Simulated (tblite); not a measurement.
# Si2H3Cl2OF (SMILES O[SiH2][Si](F)(Cl)Cl): GFN1-xTB (GBSA ether)

What is the vertical electron affinity of Si2H3Cl2OF at GFN1-xTB (GBSA ether)? Input form: a Python script.

The calculation is run with tblite 0.8.0.

4 further runs of the same task are left out: 4 set aside as unsound or not needed.

## (1) The molecule

Si2H3Cl2OF: 9 atoms, total charge 0, spin state singlet. SMILES: `O[SiH2][Si](F)(Cl)Cl`. Geometry: relaxed at PBE0-D4/def2-TZVP. This is one conformer, not always the lowest.

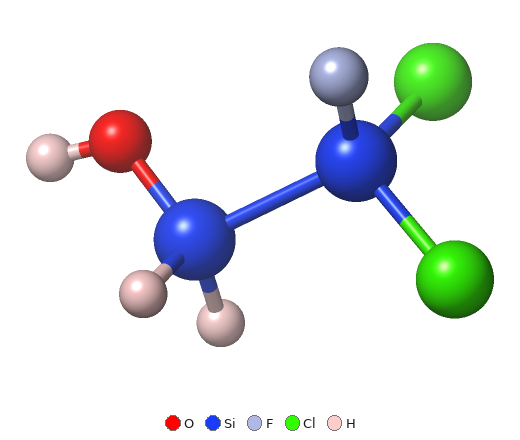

Viewed from a chosen angle; oxygen red, silicon blue, fluorine light blue, chlorine green, hydrogen pink.

## (2) The charge distribution at GFN1-xTB (GBSA ether)

Contents of start.xyz:

```xyz
9
start geometry
O      1.313200    -0.918400     1.193100
Si     0.208400    -0.954500    -0.024700
Si    -0.481100     1.252800    -0.355900
F      0.706800     2.189800    -0.838700
Cl    -1.900700     1.278900    -1.822800
Cl    -1.255200     2.085700     1.333000
H      1.711800    -1.740600     1.481400
H      0.778600    -1.475500    -1.297500
H     -0.993100    -1.764400     0.315100
```

Contents of script.py:

```python
import json
import numpy as np
from tblite.interface import Calculator
from tblite.interface import symbols_to_numbers

symbols = list(map(str, np.loadtxt("start.xyz", skiprows=2, usecols=0, dtype=str, ndmin=1)))
numbers = np.array(symbols_to_numbers(symbols))
positions = np.loadtxt("start.xyz", skiprows=2, usecols=(1, 2, 3), ndmin=2) / 0.5291772

calculator = Calculator("GFN1-xTB", numbers, positions, charge=0, uhf=0)
calculator.add("gbsa-solvation", "ether")
calculator.add("bond-orders")
calculator.add("molecular-multipoles")
res = calculator.singlepoint()

thr = 0.3
print(f"E(total): {res.get('energy') * 627.5095:.8f} kcal/mol")
eps = np.atleast_2d(res.get("orbital-energies")) * 27.211386
occ = np.atleast_2d(res.get("orbital-occupations"))
filled = occ.sum(axis=0) if eps.shape[0] == 1 else occ[0]
homo = np.nonzero(filled > 0.5)[0].max()
print(f"HOMO {eps[0, homo]:.4f} eV")
if homo + 1 < eps.shape[1]:
    print(f"LUMO {eps[0, homo + 1]:.4f} eV, gap {eps[0, homo + 1] - eps[0, homo]:.4f} eV")
mu = res.get("dipole") * 2.541746
print(f"|mu|: {np.linalg.norm(mu):.4f} D, components " + " ".join(f"{c:.4f}" for c in mu))
q = res.get("charges")
print("atom     charge    atomic energy/Eh")
for i, (s, e) in enumerate(zip(symbols, res.get("energies"))):
    print(f"{s:<2}{i + 1:<3} {q[i]:9.4f} {e:14.6f}")
bo = res.get("bond-orders")
bo = bo[..., 0] if bo.ndim == 3 else bo
print("Bond orders above {}:".format(thr))
for i in range(len(symbols)):
    for k in range(i):
        if bo[i, k] > thr:
            print(f"  {symbols[k]}{k + 1}-{symbols[i]}{i + 1}  {bo[i, k]:.3f}")
print("traceless quadrupole (xx xy yy xz yz zz, e bohr^2):", np.round(res.get("quadrupole"), 4))
out = {k: np.asarray(res.get(k)).tolist() for k in ("energy", "gradient", "charges", "dipole", "orbital-energies", "orbital-occupations", "bond-orders", "energies", "quadrupole")}
out.update(symbols=symbols, positions=(positions * 0.529177210903).tolist())
json.dump(out, open("results.json", "w"))
```

The run is started by

```console
$ python script.py
```

Output:

```text
------------------------------------------------------------
  cycle        total energy    energy error   density error
------------------------------------------------------------
      1     -23.86848619869  -2.3955311E+01   5.3223349E-01
      2     -23.98254126799  -1.1405507E-01   2.8958663E-01
      3     -23.98544099878  -2.8997308E-03   7.4329147E-02
      4     -23.98575478869  -3.1378991E-04   1.1611936E-02
      5     -23.98579017125  -3.5382558E-05   4.8802311E-03
      6     -23.98582769268  -3.7521426E-05   1.6297554E-03
      7     -23.98583053166  -2.8389872E-06   4.9949124E-04
      8     -23.98583103240  -5.0073812E-07   2.1326249E-04
      9     -23.98583113214  -9.9743364E-08   5.1051667E-05
     10     -23.98583114021  -8.0675555E-09   6.7336861E-06
------------------------------------------------------------

 total:                                   0.006 sec
E(total): -15051.33690588 kcal/mol
HOMO -11.1485 eV
LUMO -5.8438 eV, gap 5.3047 eV
|mu|: 4.5970 D, components 1.7335 -4.1271 1.0460
atom     charge    atomic energy/Eh
O 1     -0.5260      -4.788880
Si2      0.3394      -1.974290
Si3      0.4338      -2.020104
F 4     -0.2561      -5.161414
Cl5     -0.1313      -4.284836
Cl6     -0.1243      -4.281909
H 7      0.4120      -0.411930
H 8     -0.0730      -0.530861
H 9     -0.0746      -0.531607
Bond orders above 0.3:
  O1-Si2  1.415
  Si2-Si3  0.923
  Si3-F4  1.212
  Si3-Cl5  1.308
  Si3-Cl6  1.316
  O1-H7  0.793
  Si2-H8  0.918
  Si2-H9  0.919
traceless quadrupole (xx xy yy xz yz zz, e bohr^2): [ 2.3000e-03 -7.4846e+00  2.2585e+00  2.2554e+00 -7.8789e+00 -2.2608e+00]
```

Wall time 0.12 s (1 thread of AMD EPYC 9R45 (Zen 5), shared host).

Atomic charges (e):

| atom | Mulliken |
| --- | --- |
| O1 | -0.526 |
| Si2 | +0.339 |
| Si3 | +0.434 |
| F4 | -0.256 |
| Cl5 | -0.131 |
| Cl6 | -0.124 |
| H7 | +0.412 |
| H8 | -0.073 |
| H9 | -0.075 |

## (3) The doublet anion, same level

Changes to start.xyz since step 2:

```diff
@@ -1,3 +1,3 @@
 9
-start geometry
+
 O      1.313200    -0.918400     1.193100
```

Contents of job.py:

```python
# GFN1-xTB single point with population analysis
import json
import numpy as np
from tblite.interface import Calculator
from tblite.interface import symbols_to_numbers

symbols = list(map(str, np.loadtxt("start.xyz", skiprows=2, usecols=0, dtype=str, ndmin=1)))
numbers = np.array(symbols_to_numbers(symbols))
positions = np.loadtxt("start.xyz", skiprows=2, usecols=(1, 2, 3), ndmin=2) / 0.529177210903

calc = Calculator("GFN1-xTB", numbers, positions, charge=-1, uhf=1)
calc.add("gbsa-solvation", "ether")
calc.add("bond-orders")
calc.add("molecular-multipoles")
sp = calc.singlepoint()

thr = 0.1
print(f"Energy: {sp.get('energy') * 2625.4996:.8f} kJ/mol")
eps = np.atleast_2d(sp.get("orbital-energies")) * 27.211386
occ = np.atleast_2d(sp.get("orbital-occupations"))
filled = occ.sum(axis=0) if eps.shape[0] == 1 else occ[0]
homo = np.nonzero(filled > 0.5)[0].max()
print(f"HOMO {eps[0, homo]:.4f} eV")
if homo + 1 < eps.shape[1]:
    print(f"LUMO {eps[0, homo + 1]:.4f} eV, gap {eps[0, homo + 1] - eps[0, homo]:.4f} eV")
mu = sp.get("dipole") * 2.541746
print(f"Dipole moment: {np.linalg.norm(mu):.4f} D, components " + " ".join(f"{c:.4f}" for c in mu))
q = sp.get("charges")
print("atom     charge    atomic energy/Eh")
for i, (s, e) in enumerate(zip(symbols, sp.get("energies"))):
    print(f"{s:<2}{i + 1:<3} {q[i]:9.4f} {e:14.6f}")
bo = sp.get("bond-orders")
bo = bo[..., 0] if bo.ndim == 3 else bo
print("Bond orders above {}:".format(thr))
for i in range(len(symbols)):
    for k in range(i):
        if bo[i, k] > thr:
            print(f"  {symbols[k]}{k + 1}-{symbols[i]}{i + 1}  {bo[i, k]:.3f}")
print("traceless quadrupole (xx xy yy xz yz zz, e bohr^2):", np.round(sp.get("quadrupole"), 4))
out = {k: np.asarray(sp.get(k)).tolist() for k in ("energy", "gradient", "charges", "dipole", "orbital-energies", "orbital-occupations", "bond-orders", "energies", "quadrupole")}
out.update(symbols=symbols, positions=(positions * 0.529177210903).tolist())
json.dump(out, open("results.json", "w"))
```

The run is started by

```console
$ python job.py
```

Output:

```text
------------------------------------------------------------
  cycle        total energy    energy error   density error
------------------------------------------------------------
      1     -24.11413907843  -2.4200964E+01   5.2715631E-01
      2     -24.16554815326  -5.1409075E-02   3.0230904E-01
      3     -24.16656944438  -1.0212911E-03   5.0858199E-02
      4     -24.16738727116  -8.1782679E-04   1.5125282E-02
      5     -24.16820514233  -8.1787117E-04   4.5039200E-03
      6     -24.16821132135  -6.1790249E-06   1.9291901E-03
      7     -24.16821612548  -4.8041253E-06   6.4540037E-04
      8     -24.16821750188  -1.3763991E-06   2.3000386E-04
      9     -24.16821762505  -1.2317552E-07   4.9171549E-05
     10     -24.16821763104  -5.9851146E-09   1.9205611E-05
------------------------------------------------------------

 total:                                   0.006 sec
Energy: -63453.64572300 kJ/mol
HOMO -4.1555 eV
LUMO -3.8743 eV, gap 0.2813 eV
Dipole moment: 4.8611 D, components 2.7536 -3.6055 1.7460
atom     charge    atomic energy/Eh
O 1     -0.5555      -4.793466
Si2      0.0047      -2.015182
Si3      0.2978      -2.011261
F 4     -0.2977      -5.174143
Cl5     -0.2726      -4.326830
Cl6     -0.2503      -4.322563
H 7      0.3112      -0.439661
H 8     -0.1183      -0.542377
H 9     -0.1194      -0.542734
Bond orders above 0.1:
  Si2-Si3  1.143
  O1-F4  0.824
  Si2-Cl6  0.356
traceless quadrupole (xx xy yy xz yz zz, e bohr^2): [ 0.8705 -1.1326  0.7251 -3.2293 -7.9527 -1.5957]
```

It took 0.1 s on 1 thread of AMD EPYC 9R45 (Zen 5), shared host.

Atomic charges (e):

| atom | Mulliken |
| --- | --- |
| O1 | -0.556 |
| Si2 | +0.005 |
| Si3 | +0.298 |
| F4 | -0.298 |
| Cl5 | -0.273 |
| Cl6 | -0.250 |
| H7 | +0.311 |
| H8 | -0.118 |
| H9 | -0.119 |

## (4) What came out

At GFN1-xTB (GBSA ether):

```
                                            quantity         value
                    singlet Si2H3Cl2OF: total energy  -23.98583 Eh
                   singlet Si2H3Cl2OF: dipole moment        4.60 D
                     singlet Si2H3Cl2OF: HOMO energy     -11.15 eV
                     singlet Si2H3Cl2OF: LUMO energy      -5.84 eV
                   singlet Si2H3Cl2OF: HOMO–LUMO gap       5.30 eV
        singlet Si2H3Cl2OF: largest force on an atom    1.436 eV/Å
                         doublet anion: total energy  -24.16822 Eh
doublet anion: HOMO energy (as the program lists it)      -4.16 eV
doublet anion: LUMO energy (as the program lists it)      -3.87 eV
             doublet anion: largest force on an atom    4.176 eV/Å
   vertical electron affinity (to the doublet anion)      4.963 eV
```

At fixed nuclei the extra electron is bound by 4.96 eV (114 kcal/mol). The largest force (singlet Si2H3Cl2OF) is 1.44 eV/Å: the shape isn't a stationary point for this species at this level. A minimal valence basis can't be trusted even for the sign of an electron affinity. No empirical shift is applied, and without it xTB methods put this difference several eV too high. Mulliken charges (singlet Si2H3Cl2OF) run from -0.53 on O1 to +0.43 on Si3. Mulliken charges (doublet anion) run from -0.56 on O1 to +0.31 on H7.
